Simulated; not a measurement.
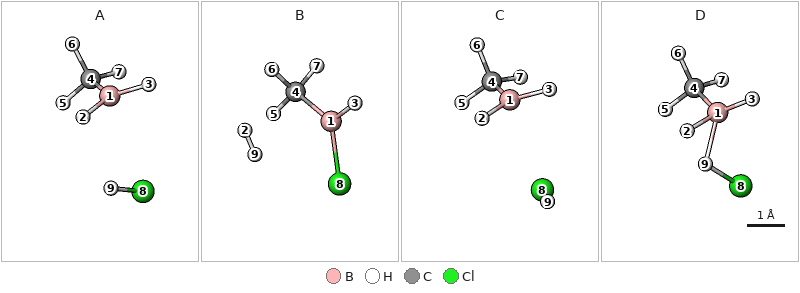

4 geometries from a converged minimum-energy path of CH6BCl, made up at the start of CH$_{5}$B and HCl, shuffled. The picture is a ball-and-stick view, seen from a free direction.

All numbers below come from RKS PBE0-D4/6-31G* in the program. Run with 7 movable images; climbing image; force threshold 0.05 eV/Å; iteration limit 60; starting path through a guess of the saddle point.

Q: Which of them lies highest in energy?

A: D. In order along the path, whose images run from 0 to 8: C (image 0, 0.0 kJ/mol), A (image 2, +2.5 kJ/mol), D (image 4, +34.1 kJ/mol), B (image 8, −93.6 kJ/mol). Breaking: B1–H2 (1.20 → 1.27 at the top → 3.31 Å), Cl8–H9 (1.29 → 1.47 at the top → 3.39 Å). Forming: B1–Cl8 (2.73 → 2.20 at the top → 1.76 Å), H2–H9 (2.93 → 1.15 at the top → 0.74 Å).

Limits of the set-up: the start holds two separate molecules, 2.7 Å apart at their closest, whose relative position is a soft coordinate.

Wall-clock times: PBE0-D4/6-31G* vibrational analysis, 84 s; PBE0-D4/6-31G* path search (9 atoms), 3.5 min. They ran on one thread of Arm Neoverse V1. This isn't a like-for-like benchmark. The hosts were shared with other jobs. The program was a development build.
